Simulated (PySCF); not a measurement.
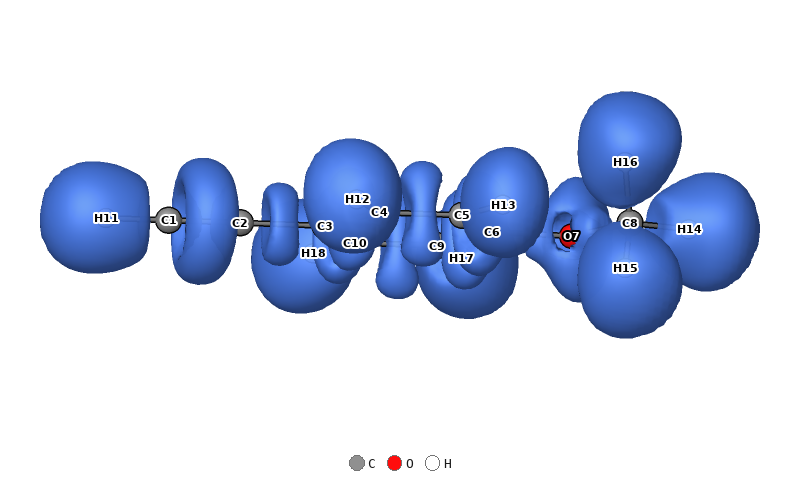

The picture shows: C$_{9}$H$_{8}$O. Isosurface of the electron localisation function at 0.75 (blue), seen from one side. Core shells and regions of very low density are left out.

Geometry: GFN2-xTB.

Computed with PBE0/pcSseg-1, SCF density, gas phase, non-relativistic in PySCF.

The calculation's input:

```
{"job": {"kind": "nmr", "xc": "PBE0", "basis": "pcSseg-1"}, "charge": 0, "multiplicity": 1}
C     -4.326131     0.003813     0.492448
C     -3.130801    -0.075112     0.411373
C     -1.721928    -0.168593     0.317188
C     -0.935057     0.979375     0.334077
C      0.441973     0.895283     0.243360
C      1.057517    -0.347374     0.132329
O      2.401307    -0.546918     0.034609
C      3.251745     0.573040     0.044895
C      0.269565    -1.501289     0.116402
C     -1.100369    -1.414836     0.208021
H     -5.370603     0.071915     0.563542
H     -1.407363     1.947117     0.418918
H      1.023117     1.803992     0.261098
H      4.262205     0.176867    -0.044200
H      3.166240     1.135830     0.980431
H      3.050502     1.240278    -0.799819
H      0.763034    -2.456692     0.031152
H     -1.703712    -2.310379     0.195958
```

Command:

```sh
OMP_NUM_THREADS=1 python probes_run.py task.json out
```

> Where are the electrons localised?

The surface consists of eight regions between bonded C–C atoms (shared pairs), eight regions around hydrogen nuclei and one region on O in which the atom's valence shell and bonds are merged. Profiles from the grid: C–C (1.20 Å): the ELF peaks at about 0.85 between the atoms; a multiple bond. C–O (1.36 Å): the ELF peaks at about 0.90 between the atoms; a shared but strongly polarised pair.

Time and hardware: the PBE0/pcSseg-1 NMR shielding run behind this (18 atoms in its input) took 45 s of wall time on one thread of Arm Neoverse V1, with a peak memory of 0.94 GiB. The host was shared with other jobs.
